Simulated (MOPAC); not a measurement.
# CH4Ga (SMILES [CH3][GaH]): AM1

What is the vertical ionisation energy of CH4Ga at AM1? 

The calculation is run with MOPAC 23.2.5.

11 further runs of the same task are left out: 11 set aside as unsound or not needed.

**1. Starting point**

The species is CH4Ga (6 atoms), meant as a doublet with charge 0. SMILES: `[CH3][GaH]`. Geometry: optimised at AM1.

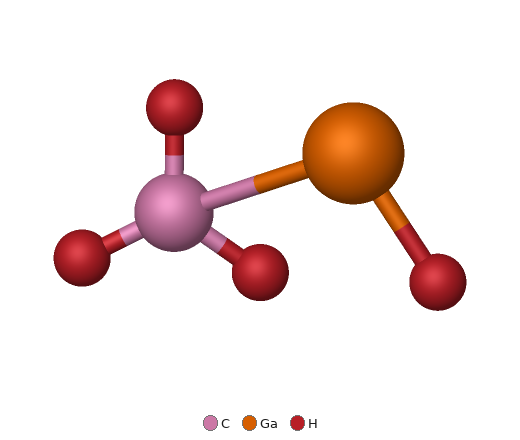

The structure, seen from a chosen angle (carbon pink, gallium orange, hydrogen red).

**2. Vibrational wavenumbers at AM1**

Contents of calc.mop:

```
AM1 FORCE DOUBLET THERMO(200,600,200) UHF AUX(PRECISION=6) THREADS=1
CH4Ga charge 0

C     -0.117797 1    -0.340796 1    -0.763164 1
Ga     0.747065 1     0.300855 1     1.249659 1
H      0.711698 1    -1.019863 1    -0.485804 1
H     -0.825940 1     0.139013 1    -0.041488 1
H     -0.354369 1    -0.246889 1    -1.822129 1
H     -0.383352 1     1.339250 1     1.779019 1
```

Command:

```console
mopac calc.mop
```

calc.out:

```text
MOPAC v23.2.5
AM1 CALCULATION RESULTS
[...]
           Empirical Formula: C H4 Ga  =     6 atoms
      MOLECULAR POINT GROUP   :   C1
[...]
 DIPOLE           X         Y         Z       TOTAL
 POINT-CHG.    -1.755    -0.080    -0.164     1.765
 HYBRID         0.105     0.173    -0.023     0.204
 SUM           -1.651     0.093    -0.187     1.664
          GRADIENT NORM =   0.04295
[...]
          ZERO POINT ENERGY      23.327 KCAL/MOL
[...]
 FREQUENCY           198.36         C 1 -- H 5         +23.5% (197.9%)      7.3%
[...]
 FREQUENCY           240.07         C 1 -- H 3         +25.0% (152.0%)      0.4%
[...]
 FREQUENCY          1656.05         Ga2 -- H 6         +99.9% (100.0%)    100.0%
[...]
 FREQUENCY          2965.60         C 1 -- H 4         +52.1% ( 99.2%)    100.0%
[...]
 FREQUENCY          3080.33         C 1 -- H 3         +52.5% ( 99.5%)    100.0%
[...]
 FREQUENCY          3234.60         C 1 -- H 5         +97.4% ( 99.5%)    100.0%
[...]
   TEMP. (K)   PARTITION FUNCTION   H.O.F.    ENTHALPY  HEAT CAPACITY ENTROPY
                                   KCAL/MOL   CAL/MOLE    CAL/K/MOL  CAL/K/MOL
 298.00  VIB.     0.3540D+01                  1223.9607     8.5423     6.6194
         ROT.     0.1157D+05                   888.2803     2.9808    21.5739
         INT.     0.4097D+05                  2112.2410    11.5231    28.1933
         TRA.     0.7680D+27                  1480.4672     4.9680    39.2585
         TOT.                        0.633    3592.7082    16.4911    67.4518
 200.00  VIB.     0.1835D+01                   499.0467     6.1054     3.7018
         ROT.     0.6363D+04                   596.1613     2.9808    20.3852
[...]
           FORCE CONSTANT IN CARTESIAN COORDINATES (Millidynes/A)
    ATOM   CHEMICAL       X               Y               Z
   NUMBER   SYMBOL  FORCE CONSTANT  FORCE CONSTANT  FORCE CONSTANT
      1       C        7.383260        7.670866        2.561744
      2      Ga        1.356053        1.567086        0.136765
      3       H        1.094927        4.789777        0.205760
      4       H        1.485821        3.190055        1.150079
      5       H        4.863377        0.777425        0.936492
      6       H        0.217735        1.459576        0.095355
[...]
 * JOB ENDED NORMALLY *
[...]
```

It took 0.14 s on 1 thread of Arm Neoverse N1, shared host.

**3. The singlet cation: a single-point energy at AM1**

Contents of input.mop:

```
AM1 DISP CHARGE=1 1SCF AUX(PRECISION=6) THREADS=1
energy of CH4Ga

C     -0.117797 +1    -0.340796 +1    -0.763164 +1
Ga     0.747065 +1     0.300855 +1     1.249659 +1
H      0.711698 +1    -1.019863 +1    -0.485804 +1
H     -0.825940 +1     0.139013 +1    -0.041488 +1
H     -0.354369 +1    -0.246889 +1    -1.822129 +1
H     -0.383352 +1     1.339250 +1     1.779019 +1
```

Command:

```console
mopac input.mop
```

input.out:

```text
MOPAC v23.2.5
AM1 CALCULATION RESULTS
[...]
           Empirical Formula: C H4 Ga  =     6 atoms
      MOLECULAR POINT GROUP   :   C1
[...]
     SCF FIELD WAS ACHIEVED
[...]
                              SUM =        233.50459 KCAL/MOL = FINAL HEAT OF FORMATION
          TOTAL ENERGY            =       -232.73892 EV
          ELECTRONIC ENERGY       =       -537.40637 EV
          CORE-CORE REPULSION     =        304.66745 EV
          COSMO AREA              =         89.87 SQUARE ANGSTROMS
          COSMO VOLUME            =         73.20 CUBIC ANGSTROMS
          IONIZATION POTENTIAL    =         16.825794 EV
          HOMO LUMO ENERGIES (EV) =        -16.826 -9.171
          NO. OF FILLED LEVELS    =          5
          MOLECULAR WEIGHT        =         85.7776         POINT GROUP:  C1
[...]
                             CARTESIAN COORDINATES
   1    C       -0.117797000    -0.340796000    -0.763164000
   2   Ga        0.747065000     0.300855000     1.249659000
   3    H        0.711698000    -1.019863000    -0.485804000
   4    H       -0.825940000     0.139013000    -0.041488000
   5    H       -0.354369000    -0.246889000    -1.822129000
   6    H       -0.383352000     1.339250000     1.779019000
           Empirical Formula: C H4 Ga  =     6 atoms
      MOLECULAR POINT GROUP   :   C1
[...]
              NET ATOMIC CHARGES AND DIPOLE CONTRIBUTIONS
  ATOM NO.   TYPE          CHARGE      No. of ELECS.   s-Pop       p-Pop
    1          C           0.173191        3.8268     1.31508     2.51173
    2         Ga           0.039726        2.9603     0.02689     2.93339
    3          H           0.210101        0.7899     0.78990
    4          H           0.192294        0.8077     0.80771
    5          H           0.213459        0.7865     0.78654
    6          H           0.171229        0.8288     0.82877
 DIPOLE           X         Y         Z       TOTAL
 POINT-CHG.    -3.469    -1.236    -5.664     6.756
 HYBRID         0.229    -0.035     0.134     0.268
 SUM           -3.240    -1.271    -5.530     6.534
[...]
 * JOB ENDED NORMALLY *
[...]
```

Wall time 0.04 s (1 thread of Arm Neoverse N1, shared host).

**4. What came out**

At AM1:

| quantity | value |
| --- | --- |
| run 2, AM1: heat of formation | 0.6 kcal/mol |
| run 2, AM1: lowest harmonic wavenumber | 198 cm⁻¹ |
| run 2, AM1: highest harmonic wavenumber | 3235 cm⁻¹ |
| run 2, AM1: zero-point energy | 97.6 kJ/mol |
| singlet cation: total energy | -8.55300 Eh |
| singlet cation: HOMO energy | -16.83 eV |
| singlet cation: LUMO energy | -9.17 eV |
| singlet cation: HOMO–LUMO gap | 7.66 eV |
| singlet cation: heat of formation | 233.5 kcal/mol |
| vertical ionisation energy (to the singlet cation) | 10.098 eV |

**Reading.** The vertical ionisation energy comes to 10.10 eV (233 kcal/mol). Only the singlet of the ionised species was computed; a triplet could lie lower. All 12 modes (run 2, AM1) are real, so the shape is a minimum at this level.
